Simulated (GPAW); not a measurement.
# TiO2 (2H monolayer): sheet polarisability

Aim: the sheet polarisability of TiO2 (2H monolayer), with and without local fields.

Program: GPAW 26.7.0. Level of theory: PBE and many-body steps on it, plane waves. Results are calculated unless marked as measured.

### Step 1. The structure

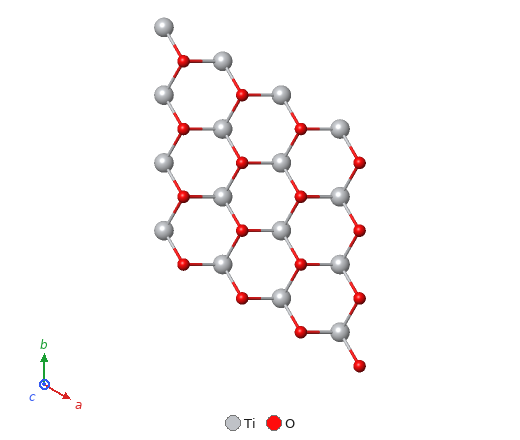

Start, viewed from above; titanium light grey, oxygen red. 4×4×1 cells are drawn.

The cell holds 3 atoms: 1 Ti and 2 O. Cell: a = 2.879 Å, b = 2.879 Å, c = 13.800 Å, α = 90.0°, β = 90.0°, γ = 120.0°. Vacuum lies along c.

Structure file:

```
Ti O
1.0
     2.87931    0.00000    0.00000
    -1.43965    2.49355    0.00000
     0.00000    0.00000   13.80000
Ti O
1 2
Direct
  0.33333 0.66667 0.50000
  0.66667 0.33333 0.58182
  0.66667 0.33333 0.41818
```

The structure was relaxed with PBE. The runs that relaxed it are not among those shown.

### Step 2. Empty states on the mesh, 27×27×1 mesh, 131 bands

This step: GPAW 26.7.0; DFT, PBE, plane waves, PAW.

The sums over transitions need many empty states on a uniform mesh; this step solves for them.

The input, run.py:

```python
import json
import numpy as np
from gpaw.mpi import world
from gpaw import GPAW

calc = GPAW('gs.gpw').fixed_density(kpts={'size': (27, 27, 1), 'gamma': True},
    nbands=152,
    convergence={'bands': 131},
    txt='nscf.txt')
calc.write('full.gpw', mode='all')
res = {}
kpts = calc.get_ibz_k_points()
res['kpts'] = kpts
res['eigenvalues'] = [calc.get_eigenvalues(kpt=k) for k in range(len(kpts))]
res['n_electrons'] = calc.get_number_of_electrons()

if world.rank == 0:
    with open('result.json', 'w') as f:
        json.dump(res, f, default=lambda x: x.tolist())
```

On the command line:

```bash
mpirun -n 4 gpaw python run.py
```

Numbers of over 12 decimals in the logs are rounded to 6 here.

Log:

```text
Diagonalizing LCAO Hamiltonian
Converting LCAO to pw mode
convergence criteria:
- Maximum integral of absolute [eigenst]ate change: 4e-08 eV^2 / valence electron
maximum number of iterations: 100

SCF iterations
|iter     |     time |      energy | eigst |  dens |
|iter:   1|  |             | +4.32 |       |
|iter:   2|  |             | +3.06 |       |
|iter:   3|  |             | +1.94 |       |
[...]
|iter:  13|  |             | -6.84 |       |
|iter:  14|  |             | -7.29 |       |
|iter:  15|  |             | -7.71c|       |
SCF steps: 15
  __  _  _
 | _ |_)|_||  |
 |__||  | ||/\| - 26.7.0

Input parameters:
  mode=PW(ecut=600.0),
  convergence={'bands': 131},
  gpts=array([18, 18, 80]),
  kpts=MonkhorstPack(size=(27, 27, 1), gamma=True),
  maxiter=100,
  nbands=152,
  occupations=Occupations(name='fermi-dirac', width=0.001, fixmagmom=False),
  parallel={},
  xc=XC(name='PBE')
# Writing to full.gpw (mode='all')
  [... matrices ...]

timing:  # [seconds]
  Total: 0.167  # ━━━━━━━━━━━━━━━━━━━━━━━━━━━━━━━━━━━━━━━━━━━━━━━━━━━━━━━━━━━
```

Run time: 4 min. Hardware: 4 MPI ranks of Arm Neoverse V2, shared host; peak memory 1.5 GiB.

Numbers from this step:

```yaml
gap: 1.228 eV
k_of_the_valence_top: 0.2963, -0.1481, 0
k_of_the_conduction_bottom: 0.4815, -0.2222, 0
least_direct_gap: 1.377 eV
k_points_computed: 75
lowest_point_of_the_top_converged_band_above_the_valence_top: 65.8540 eV
```

On this mesh the gap is 1.228 eV.

### Step 3. RPA response

The response function is computed on a frequency grid, with local fields up to the given cutoff.

This step: linear response, RPA, on PBE, plane waves, PAW.

The input, run.py:

```python
import json
import numpy as np
from gpaw.mpi import world
from gpaw.response.df import DielectricFunction

df = DielectricFunction('full.gpw',
    ecut=50,
    nbands=131,
    eta=0.2,
    frequencies={'type': 'nonlinear', 'domega0': 0.05, 'omega2': 10.0},
    intraband=False,
    truncation='2D',
    txt='df.txt')
res = {'optical': {}, 'eels': []}
for d in 'x':
    y0, y = df.get_polarizability(direction=d, xc='RPA', filename=None)
    res['optical'][d] = [y0.real, y0.imag, y.real, y.imag]
res['w'] = df.get_frequencies()
for q_c in [[0.037037037, 0, 0], [0.2222222222, 0, 0], [0.4814814815, 0, 0], [0.7777777778, 0, 0], [1.2222222222, 0, 0]]:
    res['eels'].append(df.get_eels_spectrum(q_c=q_c, xc='RPA', filename=None))

if world.rank == 0:
    with open('result.json', 'w') as f:
        json.dump(res, f, default=lambda x: x.tolist())
```

On the command line:

```bash
mpirun -n 4 gpaw python run.py
```

Log:

```text
Using integrator: PointIntegrator
NonLinearFrequencyDescriptor(from 0.000 to 131.609 eV, 409 points)
Nonperiodic BCs:  [False False  True]
Using integrator: PointIntegrator
NonLinearFrequencyDescriptor(from 0.000 to 131.609 eV, 409 points)
Nonperiodic BCs:  [False False  True]

Calculating chi0 body with:
    Ground state adapter containing:
    Number of spins: 1
    Number of kpoints: 729
    Number of irreducible kpoints: 75
    Number of completely occupied states: 12
    Number of partially occupied states: 12
    Occupied states memory: 4.74609375 M / cpu

    Linear response parametrization:
    q_c: [0.0, 0.0, 0.0]
    Number of frequency points: 409
    Planewave cutoff: 50.0
    Number of bands: 131
    Number of planewaves: 81
    Broadening (eta): 0.2
    comm.size: 4
    kncomm.size: 4
    blockcomm.size: 1

    Memory estimate of potentially large arrays:
        chi0_wGG: 40.946182 M / cpu
Integrating chi0 body.

Symmetries of q_c:
    Direct symmetries (Uq -> q): 12
    Indirect symmetries (TUq -> q): 12
In total 24 allowed symmetries.

  [... matrices ...]
75 groups of equivalent kpoints. 89.711934% reduction.

Integral kind: spectral function

Calculating chi0 optical extensions with:
    Ground state adapter containing:
    Number of spins: 1
    Number of kpoints: 729
    Number of irreducible kpoints: 75
    Number of completely occupied states: 12
    Number of partially occupied states: 12
    Occupied states memory: 4.74609375 M / cpu

    Linear response parametrization:
    Number of frequency points: 409
    Planewave cutoff: 50.0
    Number of bands: 131
    Number of planewaves: 81
    Broadening (eta): 0.2
Integrating chi0 head and wings.

Symmetries of q_c:
    Direct symmetries (Uq -> q): 12
    Indirect symmetries (TUq -> q): 12
In total 24 allowed symmetries.

  [... matrices ...]
75 groups of equivalent kpoints. 89.711934% reduction.

Integral kind: spectral function wings

Calculating chi0 body with:
    Ground state adapter containing:
    Number of spins: 1
    Number of kpoints: 729
    Number of irreducible kpoints: 75
    Number of completely occupied states: 12
    Number of partially occupied states: 12
    Occupied states memory: 4.74609375 M / cpu

    Linear response parametrization:
    q_c: [0.037037037, 0.0, 0.0]
    Number of frequency points: 409
    Planewave cutoff: 50.0
    Number of bands: 131
    Number of planewaves: 81
    Broadening (eta): 0.2
    comm.size: 4
    kncomm.size: 4
    blockcomm.size: 1

    Memory estimate of potentially large arrays:
        chi0_wGG: 40.946182 M / cpu
Integrating chi0 body.

Symmetries of q_c:
    Direct symmetries (Uq -> q): 4
    Indirect symmetries (TUq -> q): 0
In total 4 allowed symmetries.

  [... matrices ...]
378 groups of equivalent kpoints. 48.148148% reduction.

Integral kind: spectral function

[... 4 further calls ...]
```

It took 4.6 min on 4 MPI ranks; peak memory 1.7 GiB; 18 min of CPU time.

This step gave:

* static polarisability of the sheet (Å): 1.986
* the same without local fields: 2.126

The static value is 1.99.

The Im polarisability of the sheet has structure finer than the step of the table below, so its rows give means over 2 eV, whole bins alone (the curve runs from 0 to 39.8 eV). Peaks (eV: height): xx, no local fields 4.4: 3.73, 6.0: 4.26, 37.2: 0.951; xx, local fields 4.4: 3.42, 6.2: 4.06.

RPA, broadening 0.2 eV. The Im polarisability of the sheet by photon energy; means over each step:

| photon energy (eV) | xx, no local fields (Å) | xx, local fields (Å) |
| --- | --- | --- |
| 2 | 0.165 | 0.147 |
| 4 | 2.26 | 2.08 |
| 6 | 3.35 | 3.18 |
| 8 | 1.46 | 1.43 |
| 10 | 0.475 | 0.466 |
| 12 | 0.409 | 0.395 |
| 14 | 0.354 | 0.334 |
| 16 | 0.314 | 0.270 |
| 18 | 0.526 | 0.441 |
| 20 | 0.531 | 0.466 |
| 22 | 0.373 | 0.320 |
| 24 | 0.302 | 0.267 |
| 26 | 0.237 | 0.236 |
| 28 | 0.174 | 0.179 |
| 30 | 0.144 | 0.136 |
| 32 | 0.138 | 0.128 |
| 34 | 0.296 | 0.149 |
| 36 | 0.343 | 0.131 |
| 38 | 0.583 | 0.177 |

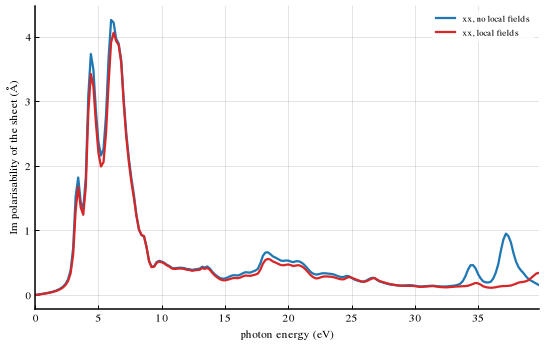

Im polarisability of the sheet against photon energy.

### Step 4. RPA response, local-field cutoff (27×27×1 mesh, 131 bands, screening to 100 eV, broadening 0.2 eV)

run.py: that of step 3 with these lines changed.

```diff
@@ -6,3 +6,3 @@
 df = DielectricFunction('full.gpw',
-    ecut=50,
+    ecut=100,
     nbands=131,
@@ -18,3 +18,3 @@
 res['w'] = df.get_frequencies()
-for q_c in [[0.037037037, 0, 0], [0.2222222222, 0, 0], [0.4814814815, 0, 0], [0.7777777778, 0, 0], [1.2222222222, 0, 0]]:
+for q_c in [[0.4814814815, 0, 0]]:
     res['eels'].append(df.get_eels_spectrum(q_c=q_c, xc='RPA', filename=None))
```

On the command line:

```bash
mpirun -n 4 gpaw python run.py
```

Log:

```text
Using integrator: PointIntegrator
NonLinearFrequencyDescriptor(from 0.000 to 131.609 eV, 409 points)
Nonperiodic BCs:  [False False  True]
Using integrator: PointIntegrator
NonLinearFrequencyDescriptor(from 0.000 to 131.609 eV, 409 points)
Nonperiodic BCs:  [False False  True]

Calculating chi0 body with:
    Ground state adapter containing:
    Number of spins: 1
    Number of kpoints: 729
    Number of irreducible kpoints: 75
    Number of completely occupied states: 12
    Number of partially occupied states: 12
    Occupied states memory: 4.74609375 M / cpu

    Linear response parametrization:
    q_c: [0.0, 0.0, 0.0]
    Number of frequency points: 409
    Planewave cutoff: 100.0
    Number of bands: 131
    Number of planewaves: 233
    Broadening (eta): 0.2
    comm.size: 4
    kncomm.size: 4
    blockcomm.size: 1

    Memory estimate of potentially large arrays:
        chi0_wGG: 338.809219 M / cpu
Integrating chi0 body.

Symmetries of q_c:
    Direct symmetries (Uq -> q): 12
    Indirect symmetries (TUq -> q): 12
In total 24 allowed symmetries.

  [... matrices ...]
75 groups of equivalent kpoints. 89.711934% reduction.

Integral kind: spectral function

Calculating chi0 optical extensions with:
    Ground state adapter containing:
    Number of spins: 1
    Number of kpoints: 729
    Number of irreducible kpoints: 75
    Number of completely occupied states: 12
    Number of partially occupied states: 12
    Occupied states memory: 4.74609375 M / cpu

    Linear response parametrization:
    Number of frequency points: 409
    Planewave cutoff: 100.0
    Number of bands: 131
    Number of planewaves: 233
    Broadening (eta): 0.2
Integrating chi0 head and wings.

Symmetries of q_c:
    Direct symmetries (Uq -> q): 12
    Indirect symmetries (TUq -> q): 12
In total 24 allowed symmetries.

  [... matrices ...]
75 groups of equivalent kpoints. 89.711934% reduction.

Integral kind: spectral function wings

Calculating chi0 body with:
    Ground state adapter containing:
    Number of spins: 1
    Number of kpoints: 729
    Number of irreducible kpoints: 75
    Number of completely occupied states: 12
    Number of partially occupied states: 12
    Occupied states memory: 4.74609375 M / cpu

    Linear response parametrization:
    q_c: [0.4814814815, 0.0, 0.0]
    Number of frequency points: 409
    Planewave cutoff: 100.0
    Number of bands: 131
    Number of planewaves: 226
    Broadening (eta): 0.2
    comm.size: 4
    kncomm.size: 4
    blockcomm.size: 1

    Memory estimate of potentially large arrays:
        chi0_wGG: 318.757385 M / cpu
Integrating chi0 body.

Symmetries of q_c:
    Direct symmetries (Uq -> q): 4
    Indirect symmetries (TUq -> q): 0
In total 4 allowed symmetries.

  [... matrices ...]
378 groups of equivalent kpoints. 48.148148% reduction.

Integral kind: spectral function
```

Elapsed: 98 s, on 4 MPI ranks; peak memory 5.1 GiB; 6.5 min of CPU time.

This step gave:

| Property | Result |
| --- | --- |
| static polarisability of the sheet (Å) | 1.944 |
| the same without local fields | 2.126 |

The static value is 1.94.

### Step 5. RPA response, fewer bands (27×27×1 mesh, 17 bands, screening to 50 eV, broadening 0.2 eV)

run.py: that of step 4 with these lines changed.

```diff
@@ -6,4 +6,4 @@
 df = DielectricFunction('full.gpw',
-    ecut=100,
-    nbands=131,
+    ecut=50,
+    nbands=17,
     eta=0.2,
@@ -18,3 +18,3 @@
 res['w'] = df.get_frequencies()
-for q_c in [[0.4814814815, 0, 0]]:
+for q_c in []:
     res['eels'].append(df.get_eels_spectrum(q_c=q_c, xc='RPA', filename=None))
```

On the command line:

```bash
mpirun -n 4 gpaw python run.py
```

Log:

```text
Using integrator: PointIntegrator
NonLinearFrequencyDescriptor(from 0.000 to 62.952 eV, 350 points)
Nonperiodic BCs:  [False False  True]
Using integrator: PointIntegrator
NonLinearFrequencyDescriptor(from 0.000 to 62.952 eV, 350 points)
Nonperiodic BCs:  [False False  True]

Calculating chi0 body with:
    Ground state adapter containing:
    Number of spins: 1
    Number of kpoints: 729
    Number of irreducible kpoints: 75
    Number of completely occupied states: 12
    Number of partially occupied states: 12
    Occupied states memory: 4.74609375 M / cpu

    Linear response parametrization:
    q_c: [0.0, 0.0, 0.0]
    Number of frequency points: 350
    Planewave cutoff: 50.0
    Number of bands: 17
    Number of planewaves: 81
    Broadening (eta): 0.2
    comm.size: 4
    kncomm.size: 4
    blockcomm.size: 1

    Memory estimate of potentially large arrays:
        chi0_wGG: 35.039520 M / cpu
Integrating chi0 body.

Symmetries of q_c:
    Direct symmetries (Uq -> q): 12
    Indirect symmetries (TUq -> q): 12
In total 24 allowed symmetries.

  [... matrices ...]
75 groups of equivalent kpoints. 89.711934% reduction.

Integral kind: spectral function

Calculating chi0 optical extensions with:
    Ground state adapter containing:
    Number of spins: 1
    Number of kpoints: 729
    Number of irreducible kpoints: 75
    Number of completely occupied states: 12
    Number of partially occupied states: 12
    Occupied states memory: 4.74609375 M / cpu

    Linear response parametrization:
    Number of frequency points: 350
    Planewave cutoff: 50.0
    Number of bands: 17
    Number of planewaves: 81
    Broadening (eta): 0.2
Integrating chi0 head and wings.

Symmetries of q_c:
    Direct symmetries (Uq -> q): 12
    Indirect symmetries (TUq -> q): 12
In total 24 allowed symmetries.

  [... matrices ...]
75 groups of equivalent kpoints. 89.711934% reduction.

Integral kind: spectral function wings
```

Run time: 5.2 s. Hardware: 4 MPI ranks; peak memory 1.4 GiB.

This step gave:

```yaml
static_polarisability_of_the_sheet_a: 1.750
the_same_without_local_fields: 1.817
```

### Step 6. RPA response, scissors (27×27×1 mesh, 131 bands, screening to 50 eV, broadening 0.2 eV)

run.py: that of step 5 with these lines changed.

```diff
@@ -7,3 +7,3 @@
     ecut=50,
-    nbands=17,
+    nbands=131,
     eta=0.2,
@@ -12,2 +12,3 @@
     truncation='2D',
+    eshift=1.0,
     txt='df.txt')
```

On the command line:

```bash
mpirun -n 4 gpaw python run.py
```

Log:

```text
Using integrator: PointIntegrator
NonLinearFrequencyDescriptor(from 0.000 to 131.609 eV, 409 points)
Nonperiodic BCs:  [False False  True]
Using integrator: PointIntegrator
NonLinearFrequencyDescriptor(from 0.000 to 131.609 eV, 409 points)
Nonperiodic BCs:  [False False  True]

Calculating chi0 body with:
    Ground state adapter containing:
    Number of spins: 1
    Number of kpoints: 729
    Number of irreducible kpoints: 75
    Number of completely occupied states: 12
    Number of partially occupied states: 12
    Occupied states memory: 4.74609375 M / cpu

[...]
Number of spins: 1
    Number of kpoints: 729
    Number of irreducible kpoints: 75
    Number of completely occupied states: 12
    Number of partially occupied states: 12
    Occupied states memory: 4.74609375 M / cpu

    Linear response parametrization:
    Number of frequency points: 409
    Planewave cutoff: 50.0
    Number of bands: 131
    Number of planewaves: 81
    Broadening (eta): 0.2
Integrating chi0 head and wings.

Symmetries of q_c:
    Direct symmetries (Uq -> q): 12
    Indirect symmetries (TUq -> q): 12
In total 24 allowed symmetries.

  [... matrices ...]
75 groups of equivalent kpoints. 89.711934% reduction.

Integral kind: spectral function wings
```

Wall time 25 s (4 MPI ranks); peak memory 1.7 GiB.

This step gave:

```
static polarisability of the sheet (Å) : 1.704
the same without local fields          : 1.818
```

The static value is 1.70.

The Im polarisability of the sheet has structure finer than the step of the table below, so its rows give means over 2 eV, whole bins alone (the curve runs from 0 to 39.8 eV). Peaks (eV: height): xx, no local fields 5.4: 3.73, 7.0: 4.25, 38.2: 0.954; xx, local fields 5.4: 3.43, 7.2: 4.07.

RPA, broadening 0.2 eV. Table of Im polarisability of the sheet by photon energy; means over each step:

| photon energy (eV) | xx, no local fields (Å) | xx, local fields (Å) |
| --- | --- | --- |
| 2 | 0.0503 | 0.0463 |
| 4 | 0.878 | 0.799 |
| 6 | 2.95 | 2.71 |
| 8 | 2.95 | 2.88 |
| 10 | 0.695 | 0.691 |
| 12 | 0.440 | 0.430 |
| 14 | 0.411 | 0.394 |
| 16 | 0.290 | 0.260 |
| 18 | 0.380 | 0.319 |
| 20 | 0.585 | 0.504 |
| 22 | 0.469 | 0.414 |
| 24 | 0.324 | 0.276 |
| 26 | 0.256 | 0.246 |
| 28 | 0.220 | 0.221 |
| 30 | 0.152 | 0.149 |
| 32 | 0.139 | 0.133 |
| 34 | 0.160 | 0.129 |
| 36 | 0.317 | 0.151 |
| 38 | 0.631 | 0.138 |

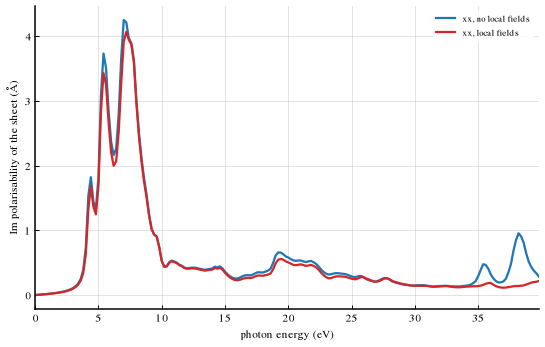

Im polarisability of the sheet, plotted against photon energy.

### Step 7. RPA response, q off the mesh (27×27×1 mesh, 131 bands, screening to 30 eV, broadening 0.2 eV)

run.py: that of step 6 with these lines changed.

```diff
@@ -6,3 +6,3 @@
 df = DielectricFunction('full.gpw',
-    ecut=50,
+    ecut=30,
     nbands=131,
@@ -12,3 +12,2 @@
     truncation='2D',
-    eshift=1.0,
     txt='df.txt')
@@ -19,3 +18,3 @@
 res['w'] = df.get_frequencies()
-for q_c in []:
+for q_c in [[0.137, 0, 0]]:
     res['eels'].append(df.get_eels_spectrum(q_c=q_c, xc='RPA', filename=None))
```

On the command line:

```bash
mpirun -n 4 gpaw python run.py
```

Log:

```text
Using integrator: PointIntegrator
NonLinearFrequencyDescriptor(from 0.000 to 131.609 eV, 409 points)
Nonperiodic BCs:  [False False  True]
Using integrator: PointIntegrator
NonLinearFrequencyDescriptor(from 0.000 to 131.609 eV, 409 points)
Nonperiodic BCs:  [False False  True]

Calculating chi0 body with:
    Ground state adapter containing:
    Number of spins: 1
    Number of kpoints: 729
    Number of irreducible kpoints: 75
    Number of completely occupied states: 12
    Number of partially occupied states: 12
    Occupied states memory: 4.74609375 M / cpu

[...]
Number of frequency points: 409
    Planewave cutoff: 30.0
    Number of bands: 131
    Number of planewaves: 40
    Broadening (eta): 0.2
    comm.size: 4
    kncomm.size: 4
    blockcomm.size: 1

    Memory estimate of potentially large arrays:
        chi0_wGG: 9.9853515625 M / cpu
Integrating chi0 body.

Symmetries of q_c:
    Direct symmetries (Uq -> q): 4
    Indirect symmetries (TUq -> q): 0
In total 4 allowed symmetries.

  [... matrices ...]
378 groups of equivalent kpoints. 48.148148% reduction.

Integral kind: spectral function

--- the script ended with ---
ValueError: Requested k-point is not on the grid. Please check that your q-points of interest are commensurate with the k-point grid.
```

It took 34 s on 4 MPI ranks; peak memory 1.4 GiB.

The run stopped with an error after 34 s.

The program's words: ValueError: Requested k-point is not on the grid. Please check that your q-points of interest are commensurate with the k-point grid.

The fault put into this input: q off the mesh.

### Step 8. The runs together

Times are wall times on 4 MPI ranks of Arm Neoverse V2, shared host, good to a factor of about two.

The polarisability of a sheet is α = (ε − 1) L / 4π, with L the height of the cell, and does not depend on L.

```
                                                                                               run  static polarisability (Å)  without local fields     time
                                                                                      RPA response                       1.99                  2.13  4.6 min
RPA response, local-field cutoff (27×27×1 mesh, 131 bands, screening to 100 eV, broadening 0.2 eV)                       1.94                  2.13     98 s
         RPA response, fewer bands (27×27×1 mesh, 17 bands, screening to 50 eV, broadening 0.2 eV)                       1.75                  1.82    5.2 s
           RPA response, scissors (27×27×1 mesh, 131 bands, screening to 50 eV, broadening 0.2 eV)                       1.70                  1.82     25 s
```

### Step 9. Summary of results

| Property | Result |
| --- | --- |
| RPA response | static polarisability (Å) 1.99 |
| RPA response, local-field cutoff (27×27×1 mesh, 131 bands, screening to 100 eV, broadening 0.2 eV) | static polarisability (Å) 1.94 |
| RPA response, fewer bands (27×27×1 mesh, 17 bands, screening to 50 eV, broadening 0.2 eV) | static polarisability (Å) 1.75 |
| RPA response, scissors (27×27×1 mesh, 131 bands, screening to 50 eV, broadening 0.2 eV) | static polarisability (Å) 1.70 |

In words: In the optical limit the electronic static polarisability (Å) is 1.99, against 2.13 without local fields. RPA response, local-field cutoff (27×27×1 mesh, 131 bands, screening to 100 eV, broadening 0.2 eV): static polarisability (Å) = 1.94. RPA response, fewer bands (27×27×1 mesh, 17 bands, screening to 50 eV, broadening 0.2 eV): static polarisability (Å) = 1.75. RPA response, scissors (27×27×1 mesh, 131 bands, screening to 50 eV, broadening 0.2 eV): static polarisability (Å) = 1.70. ε(0) converges slowly with a Γ-centred mesh, and this one is not shown settled. Unless a shift is named, the levels are those of the density functional, and only a kernel with a long-range part can bind an exciton.

[Paths, hosts, dates, memory and timing lines, banners, echoed tables and standing remarks are left out of the program output.]

[Logs are printed without paths, hosts, clocks, repeated set-up lines and the standing remarks that a program may print on its own settings, such as how far it seeks lower states.]

[Runs of the session that timed out or met a known fault of the program may be left out.]

[Hosts, paths, dates, database ids (printed as entryN), source tags and the programs' standing remarks are cut or masked in the printed files.]
